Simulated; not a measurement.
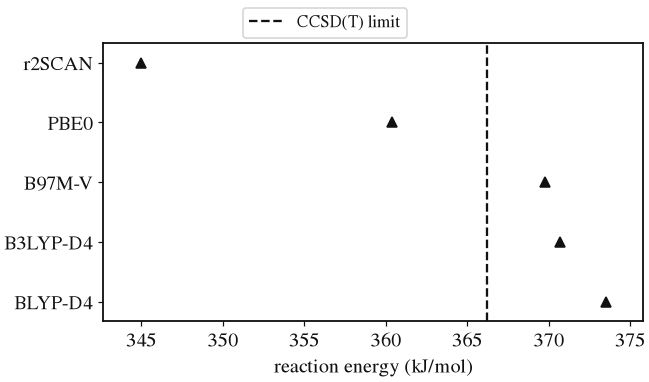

Electronic reaction energy of C₂H₆O₂Si (CO[Si]OC) [singlet] → CH₂ ([CH2]) [triplet] + CH₄O₂Si (CO[Si]O) [singlet] (SMILES in brackets) at several levels (functionals in def2-TZVPP unless a basis is named), isolated molecules at PBE0-D4 triple-zeta geometries, minima by their frequencies, no zero-point or thermal terms. The line is frozen-core CCSD(T) at the basis limit (MP2 extrapolated from triple and quadruple zeta, plus CCSD(T) less MP2 in a smaller set). No dispersion term is added to r2SCAN and PBE0. The limit lies 10.0 kJ/mol from CCSD(T)/def2-TZVPP, so the line itself is uncertain by a part of that.

### Which level comes closest to the line (CCSD(T) limit), and which misses most?

Closest B97M-V (369.8 kJ/mol), against 366.2 kJ/mol; farthest r2SCAN (345.0 kJ/mol).

### Give the values.

```
        level  kJ/mol  less CCSD(T) limit
       r2SCAN   345.0               −21.3
         PBE0   360.4                −5.8
       B97M-V   369.8                 3.5
     B3LYP-D4   370.7                 4.4
      BLYP-D4   373.5                 7.3
CCSD(T) limit   366.2                 0.0
```

Note: one conformer of each flexible molecule; other spin states of the triplet species weren't compared here.
